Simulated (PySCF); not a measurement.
C3H9GaSi (SMILES C1[CH2][GaH][CH2][SiH2]1)

```xyz
14

C    -1.1759   -0.5467   -0.4491
C    -1.3738    0.8252    0.2128
Ga    0.5064    1.6511    0.1895
C     1.7622    0.0448   -0.0160
Si    0.4739   -1.3549    0.1054
H    -2.0229   -1.2045   -0.2446
H    -1.1370   -0.4155   -1.5350
H    -2.1574    1.4015   -0.2917
H    -1.7124    0.6842    1.2482
H     0.9092    3.2106    0.2548
H     2.5315   -0.0301    0.7534
H     2.2699    0.0388   -0.9830
H     0.3484   -1.8073    1.5032
H     0.7772   -2.4975   -0.7701
```

Geometry: GFN2-xTB.

All numbers below come from B97-2/pcSseg-1, SCF density, in a acetonitrile solvent model, non-relativistic (PySCF 2.14.0).

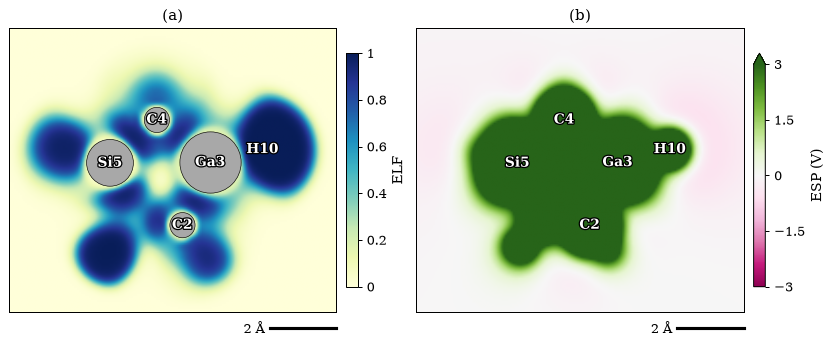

Figure 1. (a) ELF; (b) electrostatic potential on the plane of atoms C2, Ga3 and H10. Grey discs cover the atomic cores in the ELF map.

> Read the bonding off the picture.

- The section cuts through C, Ga, Si and H sites.
- C–Si (1.91 Å): the ELF peaks at about 0.95 between the atoms; a shared electron pair.
- C–Ga (2.05 Å): the ELF peaks at about 0.90 in the valence shell of C, 0.8 Å from its nucleus, and is about 0.60 at the midpoint.
- Ga–H (1.61 Å): the ELF climbs to about 1 towards the hydrogen.
- Outside the dense part of the molecule the potential is most negative (−0.5 V) near H10.

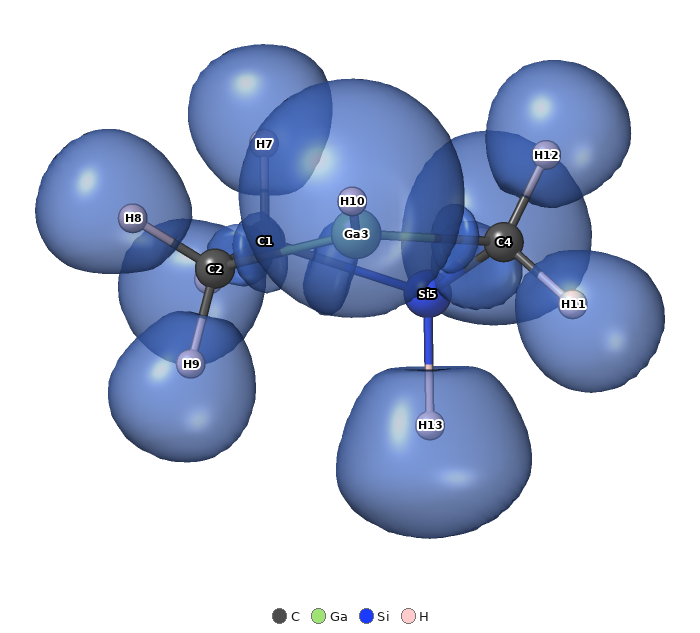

Figure 2. Isosurface of the ELF at 0.85 (blue), seen from one side. Core shells and regions of very low density are left out.

> Describe the localisation domains.

The ELF exceeds this value in one region between bonded C–C atoms (shared pairs), two regions between bonded C–Si atoms (shared pairs), nine regions around hydrogen nuclei and two lobes of the valence shell of C pointing towards Ga (polar bonds). Profiles from the grid: C–C (1.54 Å): the ELF peaks at about 0.95 between the atoms; a shared electron pair.

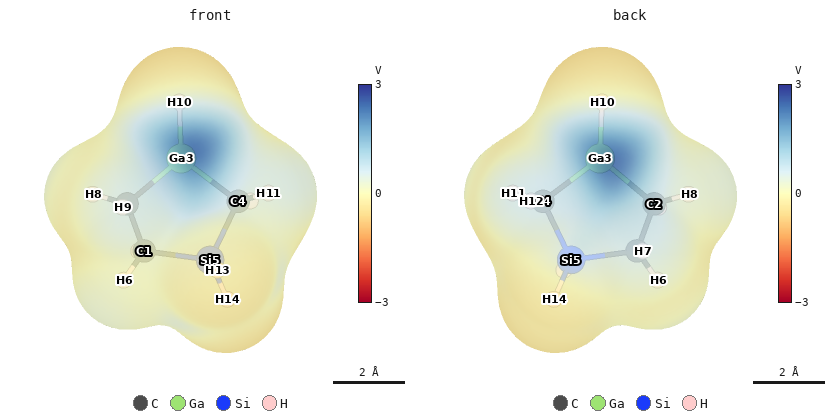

Figure 3. The electrostatic potential painted on the density surface at 0.001 e/bohr³, seen from the front and from behind; red is negative and blue positive.

> Which sites attract a positive test charge, and which a negative one?

A positive charge is drawn to the negative regions and a negative charge to the positive ones. The most negative region (about −0.5 V) lies over H10, the most positive (about +2.4 V) over Ga3.

Time and hardware: the B97-2/pcSseg-1 NMR shielding run behind this (14 atoms in its input) took 23 s (wall time) on one thread of Arm Neoverse V2, with a peak memory of 0.86 GiB. The host was shared, so the time is rough.
